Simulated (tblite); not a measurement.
**Run report: C$_{6}$H$_{5}$N$_{2}$O, geometry relaxation**

- system: C$_{6}$H$_{5}$N$_{2}$O, multiplicity 2
- method: GFN2-xTB geometry optimisation, gas phase (tblite 0.8.0)

It belongs to a series of runs on one base structure; here: H added to aryl C.

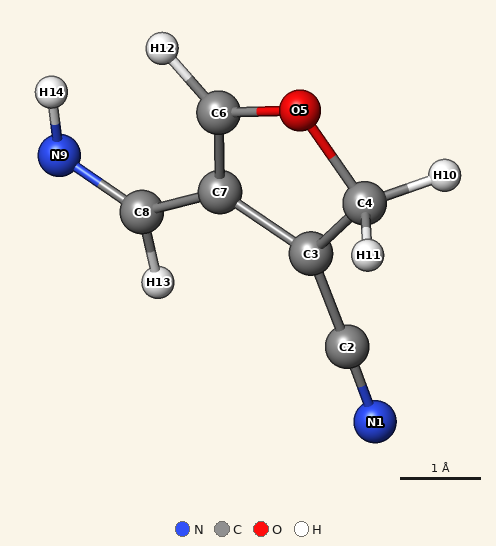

*The structure as given in the input (ball-and-stick view, seen at a tilt; atoms are numbered from 1 in the order of the input).*

Bond lengths as drawn: C–C 1.33 to 1.48 Å, C–H 1.08 to 1.10 Å, C–N 1.15 to 1.29 Å, C–O 1.38 to 1.47 Å and H–N 1.02 Å.

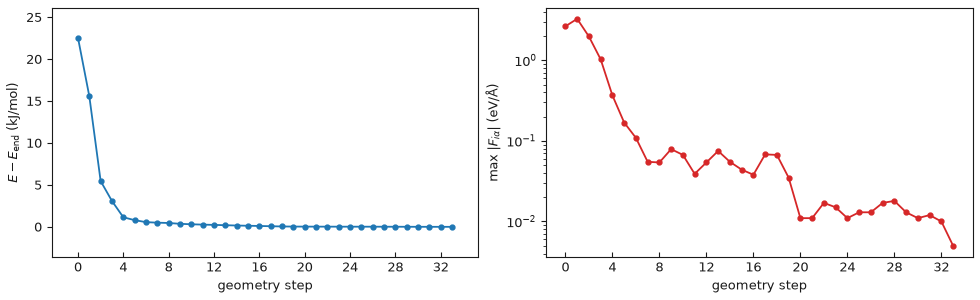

*Progress of the relaxation, step by step (steps are counted from 0).*

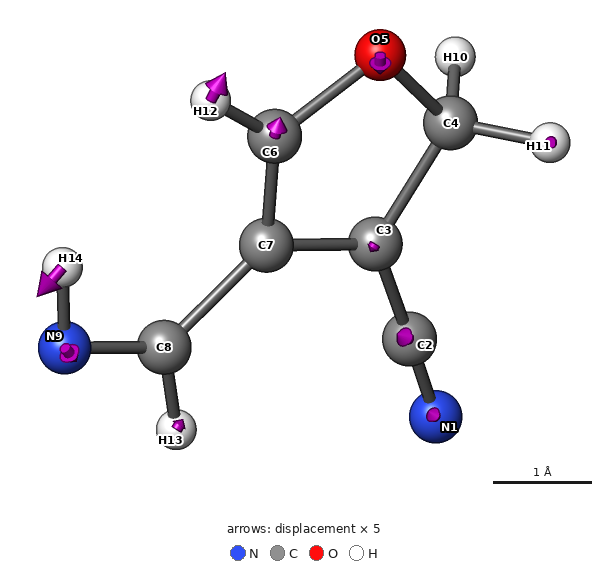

*The starting structure with the displacements as pink arrows, magnified 5 times (ball-and-stick view, seen at a tilt). The two geometries are laid on each other by the best rigid fit.*

Over 33 geometry steps the energy falls by 22.5 kJ/mol. Largest force component: 2.6 eV/Å at the start, 0.005 eV/Å at the end. The atom that moves furthest after the best rigid fit is H14 (0.081 Å). By element the largest moves are H 0.081 Å, N 0.053 Å, O 0.053 Å, C 0.048 Å. Among the contacts that change: C2–C3 1.422 → 1.375 Å, O5–C6 1.383 → 1.339 Å, C4–O5 1.467 → 1.423 Å, C6–C7 1.334 → 1.378 Å. Among the angles that change: C4–O5–C6 103.5° → 108.3°, C8–N9–H14 112.3° → 115.5°, O5–C6–C7 116.7° → 113.6°. (Atoms are counted from 1 in the order of the input.)

The input that produced these results follows, with the program's output.

### Input file
```
{"job": {"kind": "relax", "xc": "GFN2-xTB", "basis": "xTB"}, "charge": 0, "multiplicity": 2}
N     -1.217800     2.295600    -2.097700
C     -1.029600     1.425200    -1.377300
C     -0.772900     0.352700    -0.480300
C     -1.791500    -0.614200    -0.006900
O     -1.089000    -1.533100     0.896000
C      0.214200    -1.069700     0.876800
C      0.458300    -0.000000     0.118300
C      1.756200     0.684000    -0.056100
N      2.878600     0.355300     0.485900
H     -2.227300    -1.206600    -0.813100
H     -2.594300    -0.138900     0.568300
H      0.888000    -1.643400     1.499400
H      1.734500     1.553600    -0.725200
H      2.791900    -0.461000     1.089600
```

The first line tells a small driver script what to run in tblite; the rest is the geometry in Å.

Command:
```bash
OMP_NUM_THREADS=1 python <driver script> task.json out
```

### The program's output
```
step      E/eV     max force
  0    -685.00463    3.370
  1    -685.07684    4.310
  2    -685.18175    2.610
  3    -685.20641    1.274
  4    -685.22647    0.399
  5    -685.23005    0.207
  6    -685.23249    0.166
  7    -685.23317    0.084
  8    -685.23355    0.070
  9    -685.23457    0.108
 10    -685.23514    0.080
 11    -685.23557    0.047
 12    -685.23590    0.069
 13    -685.23631    0.094
 14    -685.23668    0.075
 15    -685.23697    0.048
 16    -685.23723    0.047
 17    -685.23755    0.085
 18    -685.23784    0.083
 19    -685.23798    0.043
 20    -685.23803    0.013
 21    -685.23806    0.017
 22    -685.23808    0.026
 23    -685.23811    0.021
 24    -685.23812    0.011
 25    -685.23813    0.014
 26    -685.23814    0.016
 27    -685.23816    0.025
 28    -685.23819    0.028
 29    -685.23823    0.020
 30    -685.23826    0.016
 31    -685.23828    0.014
 32    -685.23830    0.012
 33    -685.23830    0.006
```

### Trajectory as extended XYZ (Å, eV, eV/Å), 16 of the 34 frames kept, from step=0 to step=33
```
14
Properties=species:S:1:pos:R:3:forces:R:3 step=0 energy=-685.00463
N    -1.2178    2.2956   -2.0977   -0.1610   0.6630  -0.5570
C    -1.0296    1.4252   -1.3773    0.4720  -1.9150   1.6100
C    -0.7729    0.3527   -0.4803   -0.1500   1.5120  -1.2230
C    -1.7915   -0.6142   -0.0069    0.0720  -0.7620   0.7980
O    -1.0890   -1.5331    0.8960    1.1610   1.7780  -1.1330
C     0.2142   -1.0697    0.8768   -1.0790  -2.6430   1.7910
C     0.4583    0.0000    0.1183    0.6170   1.6300  -1.0650
C     1.7562    0.6840   -0.0561    1.1710  -0.4380   0.5840
N     2.8786    0.3553    0.4859   -2.0070   0.5460  -0.9020
H    -2.2273   -1.2066   -0.8131   -0.1570  -0.0850  -0.0890
H    -2.5943   -0.1389    0.5683   -0.1120  -0.0320  -0.0350
H     0.8880   -1.6434    1.4994   -0.1260   0.0740  -0.0910
H     1.7345    1.5536   -0.7252    0.1190  -0.3330   0.2870
H     2.7919   -0.4610    1.0896    0.1800   0.0040   0.0250
14
Properties=species:S:1:pos:R:3:forces:R:3 step=2 energy=-685.18175
N    -1.2154    2.2829   -2.0873   -0.3890   1.6660  -1.3900
C    -1.0275    1.4191   -1.3718    0.4500  -1.9740   1.6470
C    -0.7718    0.3738   -0.4966    0.1930  -0.0660   0.1070
C    -1.7880   -0.6266    0.0069    0.1720   0.3310  -0.2430
O    -1.0696   -1.4993    0.8736   -0.2970   0.0320  -0.1260
C     0.1960   -1.1032    0.8987    0.5440   1.0180  -0.6200
C     0.4650    0.0194    0.1057   -0.4030  -0.5710   0.3430
C     1.7620    0.6818   -0.0542   -0.5110  -0.0140  -0.1530
N     2.8531    0.3591    0.4773    0.0410  -0.0610   0.0830
H    -2.2305   -1.2085   -0.8142   -0.0430  -0.0340   0.0920
H    -2.5968   -0.1401    0.5679   -0.0500  -0.0870   0.0160
H     0.8883   -1.6460    1.5015    0.0400  -0.2660   0.2160
H     1.7380    1.5455   -0.7180    0.1380  -0.0670   0.0840
H     2.7966   -0.4582    1.0883    0.1160   0.0920  -0.0550
14
Properties=species:S:1:pos:R:3:forces:R:3 step=4 energy=-685.22647
N    -1.2173    2.2885   -2.0923    0.0200  -0.2220   0.1740
C    -1.0248    1.4096   -1.3637    0.0300   0.0760  -0.0460
C    -0.7695    0.3709   -0.4936    0.0160   0.0160  -0.0050
C    -1.7855   -0.6209    0.0027    0.0070   0.1070  -0.0770
O    -1.0721   -1.4966    0.8702    0.1280   0.1690  -0.1180
C     0.2043   -1.0906    0.8917    0.0610  -0.0600   0.0790
C     0.4611    0.0129    0.1099    0.0380   0.0690  -0.0370
C     1.7559    0.6790   -0.0543   -0.3670   0.0480  -0.1500
N     2.8487    0.3603    0.4758    0.0420  -0.0910   0.0990
H    -2.2314   -1.2090   -0.8122   -0.0340  -0.0010   0.0530
H    -2.5976   -0.1420    0.5679   -0.0210  -0.0550  -0.0210
H     0.8876   -1.6501    1.5045   -0.0990  -0.0760   0.0340
H     1.7407    1.5444   -0.7166    0.0720  -0.0840   0.0780
H     2.7990   -0.4571    1.0877    0.1060   0.1030  -0.0620
14
Properties=species:S:1:pos:R:3:forces:R:3 step=7 energy=-685.23317
N    -1.2181    2.2828   -2.0883   -0.0210   0.0020  -0.0080
C    -1.0209    1.4073   -1.3605    0.0330   0.0200  -0.0040
C    -0.7677    0.3711   -0.4931    0.0050   0.0030   0.0020
C    -1.7842   -0.6144   -0.0018   -0.0070  -0.0180   0.0120
O    -1.0670   -1.4880    0.8636   -0.0150  -0.0270   0.0110
C     0.2090   -1.0893    0.8930   -0.0180  -0.0090   0.0060
C     0.4610    0.0141    0.1093    0.0030  -0.0100   0.0090
C     1.7459    0.6777   -0.0569    0.0390   0.0220  -0.0050
N     2.8418    0.3612    0.4744    0.0200   0.0260  -0.0110
H    -2.2339   -1.2091   -0.8091   -0.0200   0.0080   0.0000
H    -2.5994   -0.1453    0.5666   -0.0150  -0.0050  -0.0130
H     0.8819   -1.6568    1.5083   -0.0550  -0.0550   0.0310
H     1.7452    1.5415   -0.7136    0.0050   0.0270  -0.0260
H     2.8058   -0.4533    1.0859    0.0470   0.0170  -0.0050
14
Properties=species:S:1:pos:R:3:forces:R:3 step=9 energy=-685.23457
N    -1.2211    2.2816   -2.0883    0.0130  -0.0600   0.0490
C    -1.0156    1.4081   -1.3592   -0.0290   0.0790  -0.0680
C    -0.7664    0.3710   -0.4922    0.0010   0.0080  -0.0050
C    -1.7845   -0.6136   -0.0026   -0.0100  -0.0360   0.0240
O    -1.0674   -1.4883    0.8625   -0.0210   0.0000  -0.0020
C     0.2093   -1.0895    0.8940   -0.0460  -0.0760   0.0400
C     0.4616    0.0133    0.1103    0.0430   0.0060   0.0090
C     1.7460    0.6793   -0.0582    0.0190   0.0120   0.0020
N     2.8421    0.3649    0.4725    0.0740   0.0140   0.0030
H    -2.2371   -1.2081   -0.8079   -0.0020   0.0030  -0.0220
H    -2.6018   -0.1472    0.5647   -0.0040   0.0150   0.0030
H     0.8729   -1.6658    1.5132   -0.0390  -0.0010  -0.0060
H     1.7474    1.5437   -0.7156   -0.0190   0.0040  -0.0110
H     2.8139   -0.4499    1.0846    0.0190   0.0310  -0.0170
14
Properties=species:S:1:pos:R:3:forces:R:3 step=11 energy=-685.23557
N    -1.2236    2.2808   -2.0885    0.0160  -0.0150   0.0170
C    -1.0120    1.4097   -1.3591   -0.0390  -0.0140   0.0000
C    -0.7649    0.3710   -0.4913    0.0150  -0.0030   0.0050
C    -1.7853   -0.6145   -0.0023   -0.0040   0.0150  -0.0140
O    -1.0698   -1.4897    0.8622   -0.0230   0.0150  -0.0110
C     0.2072   -1.0923    0.8959   -0.0210  -0.0230   0.0040
C     0.4636    0.0119    0.1122    0.0150  -0.0120   0.0180
C     1.7485    0.6813   -0.0588    0.0000  -0.0170   0.0160
N     2.8464    0.3694    0.4705    0.0370   0.0200  -0.0160
H    -2.2399   -1.2071   -0.8083    0.0150   0.0030  -0.0230
H    -2.6040   -0.1479    0.5632    0.0110   0.0200   0.0090
H     0.8634   -1.6738    1.5175   -0.0040   0.0130  -0.0080
H     1.7480    1.5459   -0.7181   -0.0290  -0.0330   0.0180
H     2.8218   -0.4454    1.0828    0.0120   0.0330  -0.0160
14
Properties=species:S:1:pos:R:3:forces:R:3 step=13 energy=-685.23631
N    -1.2243    2.2797   -2.0879    0.0000   0.0300  -0.0220
C    -1.0125    1.4092   -1.3586    0.0010  -0.0750   0.0570
C    -0.7627    0.3707   -0.4903    0.0100  -0.0100   0.0100
C    -1.7861   -0.6140   -0.0031    0.0040   0.0370  -0.0280
O    -1.0736   -1.4900    0.8614   -0.0120  -0.0010  -0.0030
C     0.2039   -1.0956    0.8972    0.0100   0.0350  -0.0250
C     0.4658    0.0098    0.1150   -0.0280  -0.0210   0.0110
C     1.7507    0.6813   -0.0578   -0.0090  -0.0240   0.0120
N     2.8522    0.3742    0.4678   -0.0260   0.0130  -0.0230
H    -2.2404   -1.2060   -0.8105    0.0190   0.0160  -0.0120
H    -2.6046   -0.1465    0.5628    0.0160   0.0180  -0.0060
H     0.8568   -1.6783    1.5199    0.0180  -0.0020   0.0070
H     1.7458    1.5448   -0.7185   -0.0330  -0.0310   0.0180
H     2.8283   -0.4398    1.0804    0.0310   0.0140   0.0030
14
Properties=species:S:1:pos:R:3:forces:R:3 step=15 energy=-685.23697
N    -1.2242    2.2777   -2.0862   -0.0050   0.0080  -0.0060
C    -1.0135    1.4067   -1.3568    0.0290  -0.0110   0.0150
C    -0.7602    0.3699   -0.4888   -0.0100  -0.0060   0.0030
C    -1.7867   -0.6115   -0.0054    0.0060  -0.0040   0.0060
O    -1.0774   -1.4894    0.8599    0.0060  -0.0180   0.0090
C     0.2013   -1.0981    0.8979    0.0090   0.0130   0.0000
C     0.4670    0.0071    0.1181   -0.0240  -0.0060  -0.0040
C     1.7510    0.6797   -0.0565   -0.0190  -0.0080  -0.0060
N     2.8563    0.3792    0.4641   -0.0360  -0.0100  -0.0030
H    -2.2397   -1.2037   -0.8135    0.0110   0.0280  -0.0090
H    -2.6041   -0.1439    0.5620    0.0090   0.0210  -0.0210
H     0.8514   -1.6824    1.5222    0.0180  -0.0010   0.0050
H     1.7414    1.5416   -0.7176   -0.0380   0.0010  -0.0080
H     2.8369   -0.4333    1.0783    0.0440  -0.0070   0.0190
14
Properties=species:S:1:pos:R:3:forces:R:3 step=18 energy=-685.23784
N    -1.2243    2.2748   -2.0838    0.0070  -0.0260   0.0220
C    -1.0108    1.4041   -1.3540    0.0130   0.0670  -0.0480
C    -0.7584    0.3683   -0.4866   -0.0030   0.0070  -0.0050
C    -1.7866   -0.6097   -0.0068   -0.0020  -0.0300   0.0240
O    -1.0812   -1.4909    0.8591    0.0050  -0.0050   0.0050
C     0.1986   -1.1013    0.9002   -0.0120  -0.0410   0.0320
C     0.4659    0.0030    0.1216    0.0190   0.0030   0.0000
C     1.7478    0.6766   -0.0557   -0.0120   0.0080  -0.0080
N     2.8571    0.3841    0.4593    0.0120  -0.0090   0.0150
H    -2.2375   -1.1967   -0.8189   -0.0100   0.0030  -0.0050
H    -2.6025   -0.1373    0.5578   -0.0110   0.0050  -0.0070
H     0.8470   -1.6873    1.5256    0.0080   0.0110  -0.0080
H     1.7296    1.5375   -0.7178   -0.0200   0.0100  -0.0160
H     2.8545   -0.4256    1.0779    0.0050  -0.0020  -0.0010
14
Properties=species:S:1:pos:R:3:forces:R:3 step=20 energy=-685.23803
N    -1.2244    2.2747   -2.0837    0.0060   0.0050  -0.0020
C    -1.0089    1.4050   -1.3541    0.0110   0.0070  -0.0010
C    -0.7580    0.3681   -0.4863    0.0060   0.0030   0.0000
C    -1.7867   -0.6106   -0.0062   -0.0010   0.0040  -0.0040
O    -1.0822   -1.4922    0.8596   -0.0030   0.0020   0.0000
C     0.1976   -1.1029    0.9016    0.0000  -0.0060   0.0040
C     0.4659    0.0017    0.1226    0.0030  -0.0060   0.0050
C     1.7473    0.6763   -0.0557   -0.0020  -0.0010   0.0020
N     2.8575    0.3850    0.4586    0.0020   0.0080  -0.0010
H    -2.2375   -1.1949   -0.8204   -0.0090  -0.0060   0.0050
H    -2.6026   -0.1356    0.5564   -0.0080  -0.0080   0.0000
H     0.8467   -1.6881    1.5263    0.0110   0.0010   0.0010
H     1.7257    1.5372   -0.7188   -0.0080  -0.0060  -0.0010
H     2.8587   -0.4241    1.0780   -0.0080   0.0030  -0.0070
14
Properties=species:S:1:pos:R:3:forces:R:3 step=22 energy=-685.23808
N    -1.2240    2.2753   -2.0839    0.0070   0.0120  -0.0070
C    -1.0077    1.4058   -1.3544    0.0100  -0.0170   0.0170
C    -0.7576    0.3684   -0.4863    0.0020  -0.0020   0.0020
C    -1.7868   -0.6106   -0.0062    0.0000   0.0100  -0.0080
O    -1.0825   -1.4924    0.8598   -0.0030   0.0010   0.0000
C     0.1975   -1.1036    0.9021    0.0040   0.0110  -0.0080
C     0.4661    0.0011    0.1230   -0.0070  -0.0040   0.0010
C     1.7472    0.6763   -0.0556    0.0010  -0.0030   0.0030
N     2.8578    0.3856    0.4586   -0.0060   0.0070  -0.0050
H    -2.2382   -1.1952   -0.8202   -0.0020  -0.0030   0.0060
H    -2.6033   -0.1360    0.5562   -0.0010  -0.0060  -0.0010
H     0.8476   -1.6880    1.5263    0.0050  -0.0030   0.0030
H     1.7247    1.5368   -0.7191   -0.0050  -0.0060   0.0020
H     2.8584   -0.4239    1.0775   -0.0040   0.0020  -0.0040
14
Properties=species:S:1:pos:R:3:forces:R:3 step=24 energy=-685.23812
N    -1.2230    2.2755   -2.0838    0.0110   0.0020   0.0020
C    -1.0062    1.4061   -1.3541    0.0020  -0.0060   0.0060
C    -0.7571    0.3684   -0.4862   -0.0040  -0.0030   0.0010
C    -1.7869   -0.6101   -0.0066    0.0000  -0.0020   0.0010
O    -1.0829   -1.4922    0.8597    0.0010   0.0000   0.0020
C     0.1974   -1.1041    0.9024    0.0000   0.0050  -0.0040
C     0.4661    0.0004    0.1235   -0.0030   0.0020  -0.0020
C     1.7467    0.6760   -0.0554    0.0000   0.0010  -0.0020
N     2.8577    0.3865    0.4582   -0.0020   0.0010  -0.0020
H    -2.2387   -1.1952   -0.8200    0.0020  -0.0010   0.0020
H    -2.6038   -0.1363    0.5558    0.0020  -0.0010   0.0000
H     0.8482   -1.6883    1.5266   -0.0060  -0.0010  -0.0010
H     1.7229    1.5360   -0.7193   -0.0030   0.0020  -0.0020
H     2.8590   -0.4231    1.0768   -0.0010   0.0010   0.0000
14
Properties=species:S:1:pos:R:3:forces:R:3 step=26 energy=-685.23814
N    -1.2215    2.2755   -2.0833    0.0130  -0.0050   0.0080
C    -1.0053    1.4059   -1.3536   -0.0050   0.0100  -0.0090
C    -0.7571    0.3681   -0.4860   -0.0030  -0.0010   0.0000
C    -1.7869   -0.6099   -0.0067   -0.0010  -0.0090   0.0070
O    -1.0831   -1.4922    0.8598    0.0020  -0.0010   0.0020
C     0.1973   -1.1041    0.9024   -0.0030  -0.0070   0.0050
C     0.4659    0.0001    0.1237    0.0050   0.0030  -0.0020
C     1.7462    0.6758   -0.0555   -0.0030   0.0040  -0.0050
N     2.8576    0.3872    0.4577    0.0030  -0.0020   0.0010
H    -2.2388   -1.1952   -0.8198    0.0020  -0.0030  -0.0020
H    -2.6040   -0.1364    0.5555   -0.0010   0.0020   0.0020
H     0.8480   -1.6886    1.5267   -0.0070   0.0010  -0.0030
H     1.7214    1.5356   -0.7195   -0.0010   0.0060  -0.0040
H     2.8595   -0.4224    1.0764   -0.0010   0.0010   0.0000
14
Properties=species:S:1:pos:R:3:forces:R:3 step=29 energy=-685.23823
N    -1.2121    2.2771   -2.0813    0.0080   0.0040   0.0000
C    -1.0021    1.4056   -1.3522   -0.0110   0.0110  -0.0130
C    -0.7577    0.3667   -0.4853    0.0000   0.0030  -0.0020
C    -1.7875   -0.6110   -0.0059   -0.0040  -0.0030   0.0010
O    -1.0836   -1.4924    0.8610   -0.0010  -0.0030   0.0000
C     0.1968   -1.1046    0.9025   -0.0010  -0.0120   0.0110
C     0.4656   -0.0006    0.1236    0.0020  -0.0050   0.0030
C     1.7448    0.6767   -0.0568   -0.0070   0.0010  -0.0040
N     2.8568    0.3897    0.4561   -0.0020  -0.0010  -0.0030
H    -2.2391   -1.1966   -0.8187    0.0010  -0.0060  -0.0070
H    -2.6050   -0.1374    0.5552   -0.0030   0.0050   0.0080
H     0.8465   -1.6896    1.5265    0.0070  -0.0050   0.0060
H     1.7166    1.5358   -0.7215    0.0090   0.0060  -0.0010
H     2.8592   -0.4200    1.0747    0.0020   0.0040   0.0000
14
Properties=species:S:1:pos:R:3:forces:R:3 step=31 energy=-685.23828
N    -1.2057    2.2790   -2.0805    0.0010   0.0120  -0.0080
C    -1.0009    1.4059   -1.3519   -0.0020  -0.0080   0.0050
C    -0.7584    0.3661   -0.4851   -0.0030   0.0010  -0.0010
C    -1.7881   -0.6119   -0.0053   -0.0020   0.0070  -0.0060
O    -1.0838   -1.4928    0.8618   -0.0030  -0.0030  -0.0010
C     0.1966   -1.1052    0.9030    0.0030   0.0030   0.0000
C     0.4653   -0.0012    0.1236   -0.0100  -0.0050   0.0010
C     1.7438    0.6774   -0.0578   -0.0030  -0.0040   0.0010
N     2.8561    0.3909    0.4550   -0.0070   0.0020  -0.0060
H    -2.2392   -1.1982   -0.8183    0.0020  -0.0010   0.0000
H    -2.6058   -0.1379    0.5558    0.0020  -0.0010   0.0030
H     0.8463   -1.6904    1.5267    0.0100  -0.0060   0.0080
H     1.7147    1.5366   -0.7228    0.0090  -0.0010   0.0040
H     2.8584   -0.4187    1.0738    0.0040   0.0040   0.0000
14
Properties=species:S:1:pos:R:3:forces:R:3 step=33 energy=-685.23830
N    -1.2030    2.2799   -2.0803    0.0000   0.0040  -0.0030
C    -1.0008    1.4060   -1.3520    0.0030  -0.0040   0.0040
C    -0.7588    0.3659   -0.4851   -0.0030  -0.0010  -0.0010
C    -1.7884   -0.6120   -0.0053    0.0010   0.0010  -0.0010
O    -1.0841   -1.4931    0.8621   -0.0010  -0.0020   0.0000
C     0.1965   -1.1057    0.9035    0.0000   0.0040  -0.0030
C     0.4648   -0.0017    0.1238   -0.0050   0.0000   0.0000
C     1.7430    0.6774   -0.0583    0.0000  -0.0030   0.0020
N     2.8555    0.3916    0.4542   -0.0010   0.0010  -0.0020
H    -2.2391   -1.1987   -0.8183    0.0000   0.0020   0.0030
H    -2.6059   -0.1380    0.5561    0.0020  -0.0030  -0.0010
H     0.8466   -1.6911    1.5272    0.0000   0.0010   0.0000
H     1.7143    1.5367   -0.7230    0.0030  -0.0030   0.0030
H     2.8588   -0.4177    1.0734    0.0020   0.0020   0.0000
```

### Results in brief

| quantity | value |
| --- | --- |
| outcome | converged |
| total energy | −685.2383 eV |
| hardware | 1 CPU thread, shared host |
| wall time | 0.65 s |
| peak memory | 0.18 GiB |

Hardware used: one thread of AMD EPYC. The machine was shared with other jobs.
